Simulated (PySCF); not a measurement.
## Electronic structure of C5HF2N (SMILES N#C/C(F)=C1C=C\1F) in real space

```xyz
9

N     3.0964    0.5480    0.4269
C     2.1150   -0.0160    0.2448
C     0.9030   -0.7014    0.0218
F     0.9993   -2.0455   -0.1779
C    -0.2814   -0.1084   -0.0005
C    -1.1373    1.0756    0.1021
C    -1.7097   -0.0922   -0.1339
F    -2.7910   -0.7790   -0.3416
H    -1.1807    2.1248    0.2603
```

Geometry: GFN2-xTB.

These are results of PBE0/pcSseg-1, SCF density, gas phase, non-relativistic (PySCF 2.14.0), not measurements.

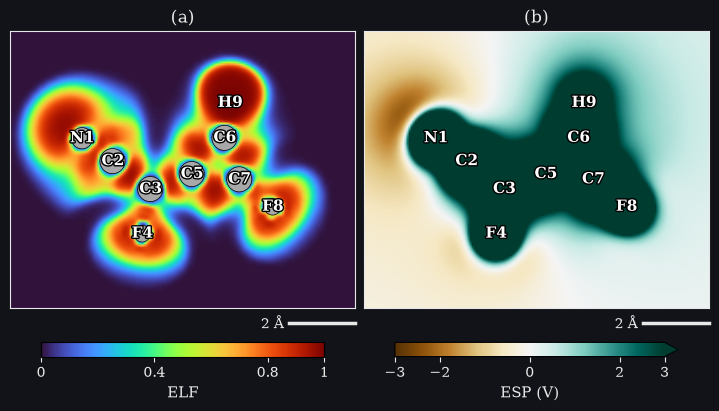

Figure 1. (a) electron localisation function; (b) molecular electrostatic potential on the molecular plane. Grey discs cover the atomic cores in the ELF map.

> Interpret the plot.

- The section cuts through N, C, F and H sites.
- C–N (1.15 Å): the ELF peaks at about 0.85 between the atoms: a short, multiple covalent bond.
- C–F (1.30 Å): the ELF peaks at about 0.85 between the atoms, as expected for a polar covalent bond.
- C–C (1.32 Å): the ELF peaks at about 0.85 between the atoms: a multiple bond.
- C–H (1.06 Å): the ELF climbs to about 1 towards the hydrogen, as it does in any bond to H: an ordinary covalent bond to hydrogen.
- C–F (1.36 Å): the ELF peaks at about 0.85 between the atoms, as expected for a polar covalent bond.
- The ELF also peaks beside F4, F8 and N1, away from the bonds: lone-pair regions.
- In this plane, outside the dense part of the molecule, the potential is most negative (−2.2 V) near N1.

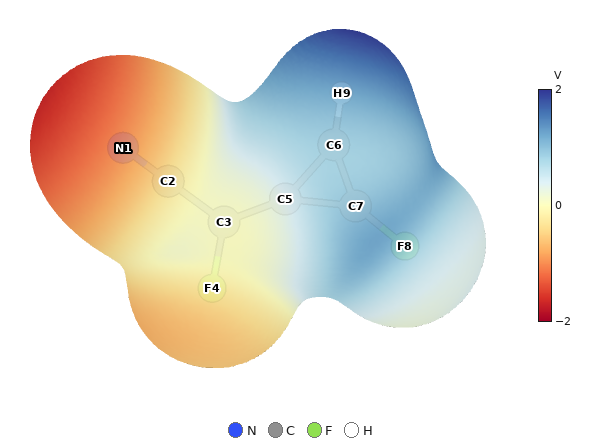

Figure 2. The molecular electrostatic potential painted on the density surface at 0.001 e/bohr³, seen across its widest extent; red is negative and blue positive.

> Describe the electrostatic potential map.

The most negative region (about −1.7 V) lies over N1, the most positive (about +1.9 V) over H9. N1 is a likely acceptor of a hydrogen bond.

> What dipole moment does the calculation give?

Its dipole moment is 5.32 D.

Timing: the PBE0/pcSseg-1 NMR shielding run behind this (9 atoms in its input) took 13 s of wall time on one thread of Arm Neoverse V2, with a peak memory of 0.67 GiB. The host was shared, so the time is rough.
